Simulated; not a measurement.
Ga₃₂BeN₃₂: geometry relaxation (part 1 of 2)

Ga₃₂BeN₃₂ (defect cell, 65 atoms in the cell), computed with DFT, PBEsol, PAW, plane waves.

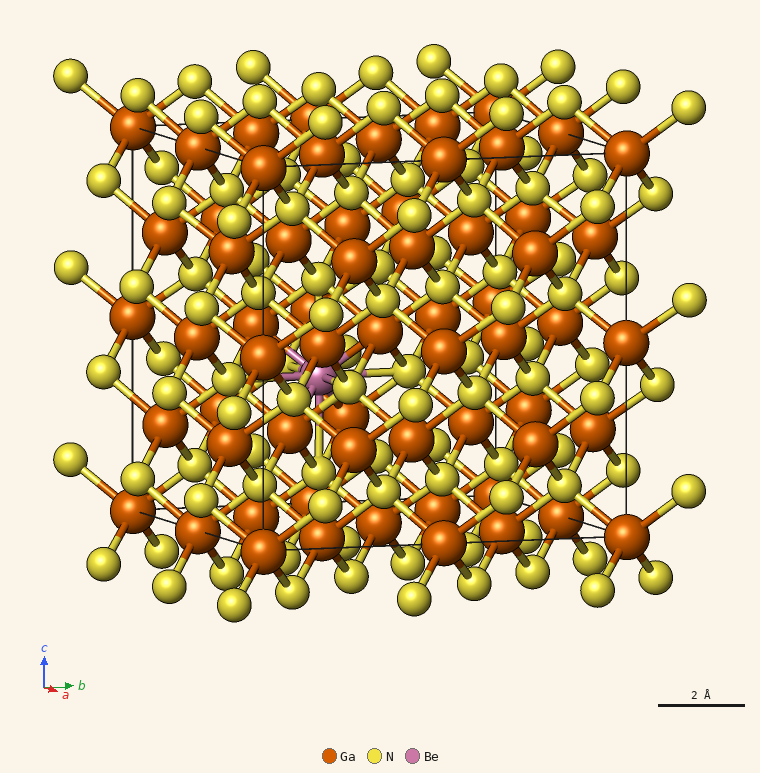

Figure 1. The input geometry (ball-and-stick view of the cell of the calculation, seen slightly off an axis; bonded neighbours outside the cell are drawn too).

Input file
```yaml
crystal:
  lattice:
    - [8.996242, 0.000000, 0.000000]
    - [0.000000, 8.996242, 0.000000]
    - [0.000000, 0.000000, 8.996242]
  atoms:
    - { symbol: Ga, position: [0.998863, 0.001814, 0.997513] }
    - { symbol: Ga, position: [0.998692, 0.000119, 0.503474] }
    - { symbol: Ga, position: [0.999550, 0.497632, 0.000853] }
    - { symbol: Ga, position: [0.999889, 0.497985, 0.501026] }
    - { symbol: Ga, position: [0.500230, 0.000007, 0.997874] }
    - { symbol: Ga, position: [0.499240, 0.997650, 0.503042] }
    - { symbol: Ga, position: [0.493631, 0.500393, 0.999916] }
    - { symbol: Ga, position: [0.505205, 0.499778, 0.500308] }
    - { symbol: Ga, position: [0.253674, 0.249341, 0.999390] }
    - { symbol: Ga, position: [0.248907, 0.250454, 0.498884] }
    - { symbol: Ga, position: [0.249366, 0.750173, 0.998482] }
    - { symbol: Ga, position: [0.248201, 0.751526, 0.501288] }
    - { symbol: Ga, position: [0.750809, 0.251520, 0.996722] }
    - { symbol: Ga, position: [0.750518, 0.252832, 0.501212] }
    - { symbol: Ga, position: [0.749323, 0.747206, 0.995930] }
    - { symbol: Ga, position: [0.751586, 0.751823, 0.502145] }
    - { symbol: Ga, position: [0.251037, 0.000323, 0.248686] }
    - { symbol: Ga, position: [0.249001, 0.999577, 0.750046] }
    - { symbol: Ga, position: [0.252143, 0.497964, 0.251502] }
    - { symbol: Ga, position: [0.250885, 0.501279, 0.749043] }
    - { symbol: Ga, position: [0.750481, 0.997156, 0.252461] }
    - { symbol: Ga, position: [0.752194, 0.002659, 0.754433] }
    - { symbol: Ga, position: [0.746819, 0.499714, 0.243870] }
    - { symbol: Ga, position: [0.752292, 0.499105, 0.747842] }
    - { symbol: Ga, position: [0.002308, 0.248657, 0.253703] }
    - { symbol: Ga, position: [0.998057, 0.251665, 0.745273] }
    - { symbol: Ga, position: [0.995255, 0.751460, 0.248638] }
    - { symbol: Ga, position: [0.997663, 0.749424, 0.746404] }
    - { symbol: Ga, position: [0.500854, 0.253007, 0.249773] }
    - { symbol: Ga, position: [0.497291, 0.251130, 0.747413] }
    - { symbol: Ga, position: [0.501547, 0.751386, 0.253285] }
    - { symbol: Ga, position: [0.498347, 0.752181, 0.747951] }
    - { symbol: N, position: [0.126729, 0.125783, 0.125659] }
    - { symbol: N, position: [0.128250, 0.127394, 0.624068] }
    - { symbol: N, position: [0.122021, 0.626108, 0.128676] }
    - { symbol: N, position: [0.127159, 0.629169, 0.623901] }
    - { symbol: N, position: [0.620908, 0.127289, 0.126345] }
    - { symbol: N, position: [0.627579, 0.121180, 0.628774] }
    - { symbol: N, position: [0.626913, 0.626980, 0.123022] }
    - { symbol: N, position: [0.626085, 0.628296, 0.624137] }
    - { symbol: N, position: [0.375935, 0.377635, 0.122218] }
    - { symbol: N, position: [0.373259, 0.377736, 0.627298] }
    - { symbol: N, position: [0.378805, 0.878545, 0.126056] }
    - { symbol: N, position: [0.374055, 0.876878, 0.626886] }
    - { symbol: N, position: [0.874804, 0.377448, 0.126381] }
    - { symbol: N, position: [0.874865, 0.374768, 0.624292] }
    - { symbol: N, position: [0.875973, 0.874099, 0.122999] }
    - { symbol: N, position: [0.872408, 0.876919, 0.623086] }
    - { symbol: N, position: [0.378070, 0.129661, 0.375909] }
    - { symbol: N, position: [0.372710, 0.125450, 0.868875] }
    - { symbol: N, position: [0.374502, 0.625578, 0.377993] }
    - { symbol: N, position: [0.374159, 0.623488, 0.877270] }
    - { symbol: N, position: [0.876988, 0.129391, 0.376731] }
    - { symbol: N, position: [0.876443, 0.125054, 0.874157] }
    - { symbol: N, position: [0.873355, 0.628364, 0.374923] }
    - { symbol: N, position: [0.875393, 0.625883, 0.876953] }
    - { symbol: N, position: [0.122667, 0.375787, 0.378565] }
    - { symbol: N, position: [0.123082, 0.371745, 0.873272] }
    - { symbol: N, position: [0.125176, 0.875210, 0.378008] }
    - { symbol: N, position: [0.127711, 0.874815, 0.877158] }
    - { symbol: N, position: [0.621828, 0.373610, 0.371886] }
    - { symbol: N, position: [0.625857, 0.377665, 0.878814] }
    - { symbol: N, position: [0.627482, 0.876480, 0.376256] }
    - { symbol: N, position: [0.624228, 0.877087, 0.871544] }
    - { symbol: Be, position: [0.375664, 0.379726, 0.376503] }
  symmetry: { detect: false }
kpoints:
  mp_grid: { grid: [1, 1, 1], shift: [0.25, 0.25, 0.25] }
hamiltonian:
  xc: pbesol
scf:
  occupations: { method: fermi_dirac, width: 0.01 }
relax:
  f_tol: 0.03
  max_steps: 80
  escape_saddle: false
  adjacent_minimum: "off"
output:
  forces: true
  eigenvalues: true
  populations: true
  write_density: true
  write_potential: true
  elf: true
  volumetric_format: npy
```

Run on 8 threads of Arm Neoverse-V1, 18 GiB of memory available, shared host.

Command:
```bash
dft run in.yaml --threads 8 --pin off --max-ram 17100MiB --runs-dir r --events-out ev --progress --plain
```

Output
```
Pseudopotentials: kind: paw
Functional definition: PBEsol
  exchange = pbesol_x
  correlation = pbesol_c
Crystal: 65 atoms, lattice volume = 728.087 Å³
Basis set: ecut = 420 eV, 14147 PW (Γ), exchange–correlation on 128×128×128 points (8 copies of the dense FFT grid, shifted against one another)
Bands: 354, of which v1, the nominal top of the filled ones, is band 289 counted from 1 (288 counted from 0)
Symmetry: 1 space group operations
k-points: 1
Non-local potential: Ga, projectors of the file, l = 0: 2, l = 1: 2, l = 2: 3, l = 3: 1
Non-local potential: N, projectors of the file, l = 0: 2, l = 1: 2, l = 2: 1
Non-local potential: Be, projectors of the file, l = 0: 2, l = 1: 2, l = 2: 1
PAW form: soft (Blöchl's): semilocal exchange-correlation on the pseudo side does not see the compensation charge
PAW frozen core: Ga, regenerated for the run's functional, and the local potential with it (the file was generated under x = pbe(κ = 0.804, μ = 0.2195149727645171), c = pbe(β = 0.06672455060314922))
PAW frozen core: N, regenerated for the run's functional, and the local potential with it (the file was generated under x = pbe(κ = 0.804, μ = 0.2195149727645171), c = pbe(β = 0.06672455060314922))
PAW frozen core: Be, regenerated for the run's functional, and the local potential with it (the file was generated under x = pbe(κ = 0.804, μ = 0.2195149727645171), c = pbe(β = 0.06672455060314922))
PAW one-centre angular grid: Ga, 590 points (default); XC on 64 Gauss nodes
PAW one-centre angular grid: N, 110 points (default); XC on 64 Gauss nodes
PAW one-centre angular grid: Be, 110 points (default); XC on 64 Gauss nodes
Initial density: superposition of atomic densities (neutral atoms: chi_scale 0, normalization atom), corrected by the library's trained network
Initial wavefunctions: pseudopotential atomic-orbital guess
Functional: x = pbesol(κ = 0.804, μ = 0.12345679012345678), c = pbesol(β = 0.046)
SCF iter   1: F=—  HF=-132012.040095 eV  |F-HF|=—  |Δ(HF+E_count)|=         —  Δρ=1.30e-2  dr2=1.36e0  ethr=1.77e-3  ⟨swp⟩=9.0  Hψ=1311  notcnv=0  defer=5
preconditioner: auto → Resta (q_TF=auto, 2.625 Å⁻¹)  ε∞=5.1  [insulator: Δε(μ)=0.677 eV  Ē_g=16.375 eV  σ=0.010 eV  W_gap=1.00  n_scr=250 (ndim 8)  ℏωp=33.1 eV  f_vac=0.001  D(μ)=0.00/eV (n_scr^D=0)  ε∞_Penn≈5.1]
SCF iter   2: F=—  HF=-132011.733109 eV  |F-HF|=—  |Δ(HF+E_count)|=   3.07e-1  Δρ=4.81e-3  dr2=2.20e-1  ethr=2.35e-4  ⟨swp⟩=2.0  Hψ=457  notcnv=0  defer=58
SCF iter   3: F=—  HF=-132011.680339 eV  |F-HF|=—  |Δ(HF+E_count)|=   5.28e-2  Δρ=1.24e-3  dr2=1.13e-2  ethr=3.81e-5  ⟨swp⟩=2.0  Hψ=585  notcnv=0  defer=58
SCF iter   4: F=—  HF=-132011.679489 eV  |F-HF|=—  |Δ(HF+E_count)|=   8.50e-4  Δρ=5.36e-4  dr2=2.50e-3  ethr=1.95e-6  ⟨swp⟩=2.0  Hψ=649  notcnv=0  defer=58
SCF iter   5: F=—  HF=-132011.678841 eV  |F-HF|=—  |Δ(HF+E_count)|=   6.48e-4  Δρ=1.33e-4  dr2=1.34e-4  ethr=4.33e-7  ⟨swp⟩=2.0  Hψ=586  notcnv=0  defer=58
SCF iter   6: F=-132011.678842 eV  HF=-132011.678862 eV  |F-HF|=1.93e-5  |Δ(HF+E_count)|=   2.11e-5  Δρ=4.70e-5  dr2=1.35e-5  ethr=3.89e-9  ⟨swp⟩=14.0  Hψ=3013  notcnv=0
SCF 1 converged in 6 iterations: F = -132011.678842 eV  dr2 = 1.35e-5
  greatest PAW one-centre occupation: 0.995 electrons in one spin orbital (limit 2), on the Ga atom at site 7 (counted from 0), in its partial waves of l = 2
relax step   1: F+E_penalty+E_count = -132011.67884225 eV  Δ(F+E_penalty+E_count) = +0.000e0 eV  max|allowed force component| = 3.591e0 eV/Å  Δτ_max = 0.0000 Å  (6 SCF iters, dr2 threshold 2.25e-5 eV, accepted)
Initial density: handed on by an earlier stage of this run
Initial wavefunctions: those handed on with the density
iter 1 solved again at ethr=1.95e-4 eV; its pass at ethr=3.10e-3 eV (dr2=1.13e0 eV) is discarded
SCF iter   1: F=—  HF=-132013.882840 eV  |F-HF|=—  |Δ(HF+E_count)|=         —  Δρ=1.01e-2  dr2=1.07e0  ethr=1.95e-4  ⟨swp⟩=1.0  Hψ=1239  notcnv=0  defer=58
preconditioner: auto → Resta (q_TF=auto, 2.625 Å⁻¹)  ε∞=5.0  [insulator: Δε(μ)=0.798 eV  Ē_g=16.442 eV  σ=0.010 eV  W_gap=1.00  n_scr=250 (ndim 8)  ℏωp=33.1 eV  f_vac=0.000  D(μ)=0.00/eV (n_scr^D=0)  ε∞_Penn≈5.0]
SCF iter   2: F=—  HF=-132013.709403 eV  |F-HF|=—  |Δ(HF+E_count)|=   1.73e-1  Δρ=4.80e-3  dr2=2.37e-1  ethr=1.84e-4  ⟨swp⟩=3.0  Hψ=402  notcnv=0  defer=58
SCF iter   3: F=—  HF=-132013.667718 eV  |F-HF|=—  |Δ(HF+E_count)|=   4.17e-2  Δρ=6.78e-4  dr2=3.83e-3  ethr=4.11e-5  ⟨swp⟩=5.0  Hψ=597  notcnv=0  defer=58
SCF iter   4: F=—  HF=-132013.669139 eV  |F-HF|=—  |Δ(HF+E_count)|=   1.42e-3  Δρ=3.91e-4  dr2=8.76e-4  ethr=6.63e-7  ⟨swp⟩=2.0  Hψ=650  notcnv=0  defer=58
SCF iter   5: F=—  HF=-132013.668444 eV  |F-HF|=—  |Δ(HF+E_count)|=   6.95e-4  Δρ=1.15e-4  dr2=1.55e-4  ethr=1.52e-7  ⟨swp⟩=2.0  Hψ=590  notcnv=0  defer=58
SCF iter   6: F=-132013.668404 eV  HF=-132013.668419 eV  |F-HF|=1.47e-5  |Δ(HF+E_count)|=   2.54e-5  Δρ=3.58e-5  dr2=2.22e-5  ethr=1.73e-8  ⟨swp⟩=16.0  Hψ=2983  notcnv=0
SCF 2 converged in 6 iterations: F = -132013.668404 eV  dr2 = 2.22e-5
  greatest PAW one-centre occupation: 0.996 electrons in one spin orbital (limit 2), on the Ga atom at site 7 (counted from 0), in its partial waves of l = 2
relax step   2: F+E_penalty+E_count = -132013.66840386 eV  Δ(F+E_penalty+E_count) = -1.990e0 eV  max|allowed force component| = 2.002e0 eV/Å  Δτ_max = 0.1001 Å  (6 SCF iters, dr2 threshold 1.00e-4 eV, accepted)
iter 1 solved again at ethr=1.19e-4 eV; its pass at ethr=3.10e-3 eV (dr2=6.90e-1 eV) is discarded
SCF iter   1: F=—  HF=-132014.848954 eV  |F-HF|=—  |Δ(HF+E_count)|=         —  Δρ=1.29e-2  dr2=6.89e-1  ethr=1.19e-4  ⟨swp⟩=1.0  Hψ=1299  notcnv=0  defer=59
preconditioner: auto → Resta (q_TF=auto, 2.625 Å⁻¹)  ε∞=5.0  [insulator: Δε(μ)=0.884 eV  Ē_g=16.469 eV  σ=0.010 eV  W_gap=1.00  n_scr=250 (ndim 8)  ℏωp=33.1 eV  f_vac=0.000  D(μ)=0.00/eV (n_scr^D=0)  ε∞_Penn≈5.0]
SCF iter   2: F=—  HF=-132014.714259 eV  |F-HF|=—  |Δ(HF+E_count)|=   1.35e-1  Δρ=6.49e-3  dr2=1.99e-1  ethr=1.19e-4  ⟨swp⟩=2.0  Hψ=558  notcnv=0  defer=59
relax step   3: F+E_penalty+E_count = -132014.67162685 eV  Δ(F+E_penalty+E_count) = -1.003e0 eV  max|allowed force component| = 8.426e-1 eV/Å  Δτ_max = 0.1724 Å  (6 SCF iters, dr2 threshold 1.00e-4 eV, accepted)
preconditioner: auto → Resta (q_TF=auto, 2.625 Å⁻¹)  ε∞=5.1  [insulator: Δε(μ)=0.877 eV  Ē_g=16.427 eV  σ=0.010 eV  W_gap=1.00  n_scr=250 (ndim 8)  ℏωp=33.1 eV  f_vac=0.000  D(μ)=0.00/eV (n_scr^D=0)  ε∞_Penn≈5.1]
relax step   4: F+E_penalty+E_count = -132014.78250420 eV  Δ(F+E_penalty+E_count) = -1.109e-1 eV  max|allowed force component| = 8.762e-1 eV/Å  Δτ_max = 0.2000 Å  (6 SCF iters, dr2 threshold 1.00e-4 eV, accepted)
preconditioner: auto → Resta (q_TF=auto, 2.625 Å⁻¹)  ε∞=5.1  [insulator: Δε(μ)=0.862 eV  Ē_g=16.437 eV  σ=0.010 eV  W_gap=1.00  n_scr=250 (ndim 8)  ℏωp=33.1 eV  f_vac=0.000  D(μ)=0.00/eV (n_scr^D=0)  ε∞_Penn≈5.1]
relax step   5: F+E_penalty+E_count = -132015.15303381 eV  Δ(F+E_penalty+E_count) = -3.705e-1 eV  max|allowed force component| = 8.031e-1 eV/Å  Δτ_max = 0.1994 Å  (6 SCF iters, dr2 threshold 1.00e-4 eV, accepted)
preconditioner: auto → Resta (q_TF=auto, 2.625 Å⁻¹)  ε∞=5.0  [insulator: Δε(μ)=0.793 eV  Ē_g=16.442 eV  σ=0.010 eV  W_gap=1.00  n_scr=250 (ndim 8)  ℏωp=33.1 eV  f_vac=0.000  D(μ)=0.00/eV (n_scr^D=0)  ε∞_Penn≈5.0]
relax step   6: F+E_penalty+E_count = -132015.50308232 eV  Δ(F+E_penalty+E_count) = -3.500e-1 eV  max|allowed force component| = 1.200e0 eV/Å  Δτ_max = 0.1954 Å  (6 SCF iters, dr2 threshold 1.00e-4 eV, accepted)
preconditioner: auto → Resta (q_TF=auto, 2.625 Å⁻¹)  ε∞=5.0  [insulator: Δε(μ)=0.760 eV  Ē_g=16.451 eV  σ=0.010 eV  W_gap=1.00  n_scr=250 (ndim 8)  ℏωp=33.1 eV  f_vac=0.000  D(μ)=0.00/eV (n_scr^D=0)  ε∞_Penn≈5.0]
relax step   7: F+E_penalty+E_count = -132015.89557810 eV  Δ(F+E_penalty+E_count) = -3.925e-1 eV  max|allowed force component| = 1.272e0 eV/Å  Δτ_max = 0.1951 Å  (6 SCF iters, dr2 threshold 1.00e-4 eV, accepted)
preconditioner: auto → Resta (q_TF=auto, 2.625 Å⁻¹)  ε∞=5.0  [insulator: Δε(μ)=0.756 eV  Ē_g=16.460 eV  σ=0.010 eV  W_gap=1.00  n_scr=250 (ndim 8)  ℏωp=33.1 eV  f_vac=0.000  D(μ)=0.00/eV (n_scr^D=0)  ε∞_Penn≈5.0]
relax step   8: F+E_penalty+E_count = -132016.30453643 eV  Δ(F+E_penalty+E_count) = -4.090e-1 eV  max|allowed force component| = 8.738e-1 eV/Å  Δτ_max = 0.1934 Å  (6 SCF iters, dr2 threshold 1.00e-4 eV, accepted)
preconditioner: auto → Resta (q_TF=auto, 2.625 Å⁻¹)  ε∞=5.0  [insulator: Δε(μ)=0.808 eV  Ē_g=16.470 eV  σ=0.010 eV  W_gap=1.00  n_scr=250 (ndim 8)  ℏωp=33.1 eV  f_vac=0.000  D(μ)=0.00/eV (n_scr^D=0)  ε∞_Penn≈5.0]
relax step   9: F+E_penalty+E_count = -132016.66114448 eV  Δ(F+E_penalty+E_count) = -3.566e-1 eV  max|allowed force component| = 7.856e-1 eV/Å  Δτ_max = 0.2000 Å  (6 SCF iters, dr2 threshold 1.00e-4 eV, accepted)
preconditioner: auto → Resta (q_TF=auto, 2.625 Å⁻¹)  ε∞=5.0  [insulator: Δε(μ)=0.877 eV  Ē_g=16.477 eV  σ=0.010 eV  W_gap=1.00  n_scr=250 (ndim 8)  ℏωp=33.1 eV  f_vac=0.000  D(μ)=0.00/eV (n_scr^D=0)  ε∞_Penn≈5.0]
relax step  10: F+E_penalty+E_count = -132016.96323504 eV  Δ(F+E_penalty+E_count) = -3.021e-1 eV  max|allowed force component| = 6.422e-1 eV/Å  Δτ_max = 0.2000 Å  (6 SCF iters, dr2 threshold 1.00e-4 eV, accepted)
preconditioner: auto → Resta (q_TF=auto, 2.625 Å⁻¹)  ε∞=5.0  [insulator: Δε(μ)=0.931 eV  Ē_g=16.488 eV  σ=0.010 eV  W_gap=1.00  n_scr=250 (ndim 8)  ℏωp=33.1 eV  f_vac=0.000  D(μ)=0.00/eV (n_scr^D=0)  ε∞_Penn≈5.0]
relax step  11: F+E_penalty+E_count = -132017.21421888 eV  Δ(F+E_penalty+E_count) = -2.510e-1 eV  max|allowed force component| = 5.061e-1 eV/Å  Δτ_max = 0.2000 Å  (5 SCF iters, dr2 threshold 1.00e-4 eV, accepted)
preconditioner: auto → Resta (q_TF=auto, 2.625 Å⁻¹)  ε∞=5.0  [insulator: Δε(μ)=0.957 eV  Ē_g=16.500 eV  σ=0.010 eV  W_gap=1.00  n_scr=250 (ndim 8)  ℏωp=33.1 eV  f_vac=0.000  D(μ)=0.00/eV (n_scr^D=0)  ε∞_Penn≈5.0]
relax step  12: F+E_penalty+E_count = -132017.42711884 eV  Δ(F+E_penalty+E_count) = -2.129e-1 eV  max|allowed force component| = 4.111e-1 eV/Å  Δτ_max = 0.2000 Å  (5 SCF iters, dr2 threshold 1.00e-4 eV, accepted)
preconditioner: auto → Resta (q_TF=auto, 2.625 Å⁻¹)  ε∞=5.0  [insulator: Δε(μ)=0.938 eV  Ē_g=16.501 eV  σ=0.010 eV  W_gap=1.00  n_scr=250 (ndim 8)  ℏωp=33.1 eV  f_vac=0.000  D(μ)=0.00/eV (n_scr^D=0)  ε∞_Penn≈5.0]
relax step  13: F+E_penalty+E_count = -132017.47356185 eV  Δ(F+E_penalty+E_count) = -4.644e-2 eV  max|allowed force component| = 4.827e-1 eV/Å  Δτ_max = 0.1949 Å  (5 SCF iters, dr2 threshold 1.00e-4 eV, accepted)
preconditioner: auto → Resta (q_TF=auto, 2.625 Å⁻¹)  ε∞=5.0  [insulator: Δε(μ)=0.966 eV  Ē_g=16.503 eV  σ=0.010 eV  W_gap=1.00  n_scr=250 (ndim 8)  ℏωp=33.1 eV  f_vac=0.000  D(μ)=0.00/eV (n_scr^D=0)  ε∞_Penn≈5.0]
SCF iter   3: F=—  HF=-132017.511831 eV  |F-HF|=—  |Δ(HF+E_count)|=   1.24e-3  Δρ=4.11e-4  dr2=9.59e-4  ethr=9.20e-7  ⟨swp⟩=2.0  Hψ=590  notcnv=0  defer=59
SCF iter   4: F=—  HF=-132017.511668 eV  |F-HF|=—  |Δ(HF+E_count)|=   1.63e-4  Δρ=8.95e-5  dr2=4.88e-5  ethr=1.66e-7  ⟨swp⟩=2.0  Hψ=584  notcnv=0  defer=59
SCF iter   5: F=-132017.511656 eV  HF=-132017.511665 eV  |F-HF|=9.17e-6  |Δ(HF+E_count)|=   3.15e-6  Δρ=3.32e-5  dr2=8.19e-6  ethr=8.44e-9  ⟨swp⟩=18.0  Hψ=3527  notcnv=0
SCF 14 converged in 5 iterations: F = -132017.511656 eV  dr2 = 8.19e-6
  greatest PAW one-centre occupation: 0.995 electrons in one spin orbital (limit 2), on the Ga atom at site 29 (counted from 0), in its partial waves of l = 2
relax step  14: F+E_penalty+E_count = -132017.51165560 eV  Δ(F+E_penalty+E_count) = -3.809e-2 eV  max|allowed force component| = 4.859e-2 eV/Å  Δτ_max = 0.0301 Å  (5 SCF iters, dr2 threshold 1.00e-4 eV, accepted)
iter 1 solved again at ethr=1.43e-9 eV; its pass at ethr=3.10e-3 eV (dr2=8.27e-6 eV) is discarded
SCF iter   1: F=—  HF=-132017.511356 eV  |F-HF|=—  |Δ(HF+E_count)|=         —  Δρ=3.33e-5  dr2=8.27e-6  ethr=1.43e-9  ⟨swp⟩=1.0  Hψ=824  notcnv=0
preconditioner: auto → Resta (q_TF=auto, 2.625 Å⁻¹)  ε∞=5.0  [insulator: Δε(μ)=0.965 eV  Ē_g=16.500 eV  σ=0.010 eV  W_gap=1.00  n_scr=250 (ndim 8)  ℏωp=33.1 eV  f_vac=0.000  D(μ)=0.00/eV (n_scr^D=0)  ε∞_Penn≈5.0]
SCF iter   2: F=—  HF=-132017.511662 eV  |F-HF|=—  |Δ(HF+E_count)|=   3.06e-4  Δρ=9.15e-6  dr2=6.59e-7  ethr=1.43e-9  ⟨swp⟩=2.0  Hψ=584  notcnv=0
SCF iter   3: F=—  HF=-132017.511662 eV  |F-HF|=—  |Δ(HF+E_count)|=   1.32e-8  Δρ=5.78e-6  dr2=2.84e-7  ethr=1.73e-11  ⟨swp⟩=8.0  Hψ=2228  notcnv=0
SCF iter   4: F=-132017.511662 eV  HF=-132017.511662 eV  |F-HF|=6.41e-8  |Δ(HF+E_count)|=   8.86e-8  Δρ=2.72e-6  dr2=6.31e-8  ethr=1.73e-11  ⟨swp⟩=6.0  Hψ=2179  notcnv=0
SCF 15 converged in 4 iterations: F = -132017.511662 eV  dr2 = 6.31e-8
relax step  15: F+E_penalty+E_count = -132017.51166233 eV  Δ(F+E_penalty+E_count) = -6.730e-6 eV  max|allowed force component| = 4.849e-2 eV/Å  Δτ_max = 0.0000 Å  (4 SCF iters, accepted)
SCF iter   1: F=—  HF=-132017.511659 eV  |F-HF|=—  |Δ(HF+E_count)|=         —  Δρ=5.05e-4  dr2=8.86e-4  ethr=2.30e-6  ⟨swp⟩=3.0  Hψ=715  notcnv=0  defer=59
preconditioner: auto → Resta (q_TF=auto, 2.625 Å⁻¹)  ε∞=5.0  [insulator: Δε(μ)=0.962 eV  Ē_g=16.500 eV  σ=0.010 eV  W_gap=1.00  n_scr=250 (ndim 8)  ℏωp=33.1 eV  f_vac=0.000  D(μ)=0.00/eV (n_scr^D=0)  ε∞_Penn≈5.0]
SCF iter   2: F=—  HF=-132017.511459 eV  |F-HF|=—  |Δ(HF+E_count)|=   2.00e-4  Δρ=2.54e-4  dr2=2.36e-4  ethr=1.53e-7  ⟨swp⟩=1.0  Hψ=408  notcnv=0  defer=59
SCF iter   3: F=—  HF=-132017.511394 eV  |F-HF|=—  |Δ(HF+E_count)|=   6.50e-5  Δρ=7.33e-5  dr2=3.74e-5  ethr=4.09e-8  ⟨swp⟩=2.0  Hψ=584  notcnv=0  defer=59
SCF iter   4: F=—  HF=-132017.512641 eV  |F-HF|=—  |Δ(HF+E_count)|=   1.25e-3  Δρ=1.76e-5  dr2=2.35e-6  ethr=6.47e-9  ⟨swp⟩=2.0  Hψ=578  notcnv=0  defer=59
SCF iter   5: F=—  HF=-132017.512640 eV  |F-HF|=—  |Δ(HF+E_count)|=   2.51e-7  Δρ=5.21e-6  dr2=2.02e-7  ethr=4.06e-10  ⟨swp⟩=2.0  Hψ=584  notcnv=0  defer=59
SCF iter   6: F=-132017.512640 eV  HF=-132017.512640 eV  |F-HF|=1.08e-8  |Δ(HF+E_count)|=   6.93e-8  Δρ=1.93e-6  dr2=2.68e-8  ethr=1.73e-11  ⟨swp⟩=14.0  Hψ=2451  notcnv=0
SCF 16 converged in 6 iterations: F = -132017.512640 eV  dr2 = 2.68e-8
relax step  16: F+E_penalty+E_count = -132017.51264024 eV  Δ(F+E_penalty+E_count) = -9.779e-4 eV  max|allowed force component| = 2.782e-2 eV/Å  Δτ_max = 0.0055 Å  (6 SCF iters, accepted)
```
